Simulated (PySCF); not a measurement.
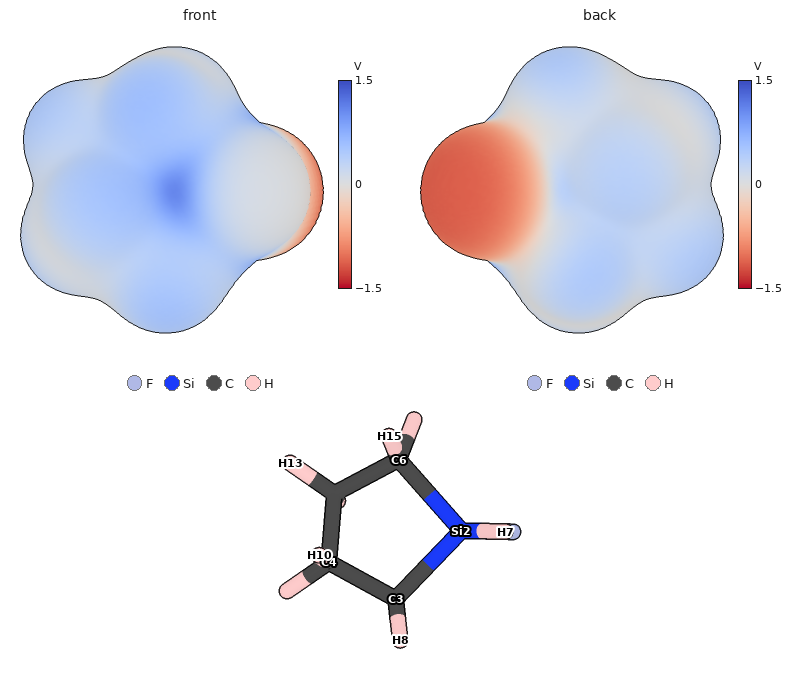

The picture shows: C$_{4}$H$_{9}$FSi (SMILES F[SiH]1CCCC1). The electrostatic potential painted on the density surface at 0.001 e/bohr³, seen from the front and from behind; the colour scale runs from red (negative) to blue (positive). The bare structure is drawn below in the same view.

Geometry: GFN2-xTB.

Computed with PySCF, PBE0/pcSseg-1, SCF density, gas phase, non-relativistic.

```csv
atom,x (Å),y (Å),z (Å)
F,1.0767,2.5237,-0.2654
Si,0.7153,1.2175,0.6249
C,1.3467,-0.3642,-0.2160
C,0.1244,-1.2896,-0.2502
C,-1.1096,-0.4352,-0.5372
C,-1.1163,0.7462,0.4427
H,1.2109,1.5499,1.9500
H,2.1844,-0.8479,0.2819
H,1.6687,-0.1435,-1.2352
H,0.0072,-1.7699,0.7239
H,0.2397,-2.0748,-0.9996
H,-1.0449,-0.0553,-1.5590
H,-2.0239,-1.0259,-0.4557
H,-1.7501,1.5516,0.0758
H,-1.5335,0.4253,1.3972
```

Question: Which sites attract a positive test charge, and which a negative one?

Answer: A positive charge is drawn to the negative regions and a negative charge to the positive ones. The most negative region (about −1.1 V) lies over F1, the most positive (about +0.9 V) over Si2.

Question: How polar is the molecule by this calculation?

Answer: Its dipole moment is 1.89 D.

Time and hardware: the PBE0/pcSseg-1 NMR shielding run behind this (15 atoms in its input) needed 37 s on one thread of Arm Neoverse N1, with a peak memory of 0.73 GiB. The host was shared with other jobs.
